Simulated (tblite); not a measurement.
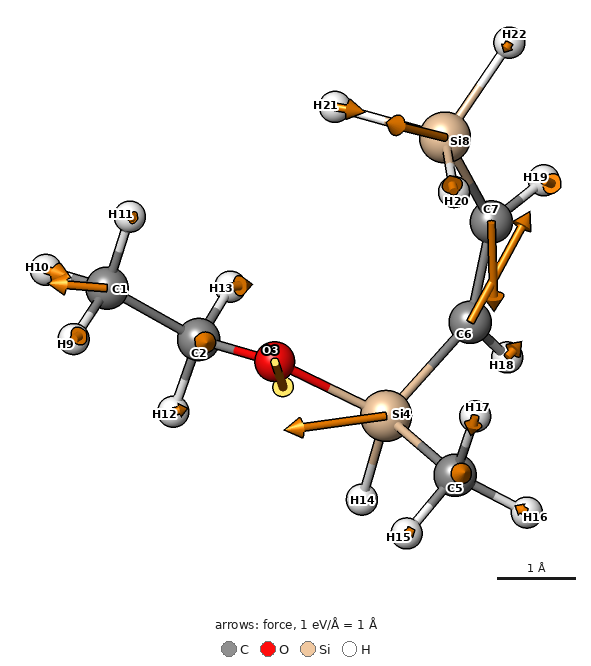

Starting geometry of C5H14OSi2 with the computed forces as orange arrows. The picture is a ball-and-stick view, seen face on.

The calculation used GFN2-xTB geometry optimisation, gas phase in tblite. 

Question: What follows when this structure is relaxed?

Answer: It isn't relaxed: the largest force vector, on C6, is 1.68 eV/Å. The final displacements have little in common with the starting forces (cosine between the two patterns 0.11). The largest move after the best rigid fit is that of H20, 1.04 Å. Largest moves by element: H 1.04 Å, Si 0.41 Å, C 0.34 Å, O 0.32 Å. Among the contacts that change: Si4–C6 1.840 → 1.893 Å, C2–O3 1.444 → 1.400 Å, O3–Si4 1.664 → 1.625 Å, C7–Si8 1.847 → 1.882 Å. Bond angles that change, for instance: C2–O3–Si4 117.9° → 128.8°, O3–Si4–C5 111.2° → 103.0°, C5–Si4–H14 108.0° → 111.7°. Among other motions, groups turn about C7–Si8 by about 25°, O3–Si4 by about 20°. The energy falls by 26.5 kJ/mol in 128 geometry steps. The run took 1.9 s on 1 thread of Arm Neoverse N1, with other jobs on the host.
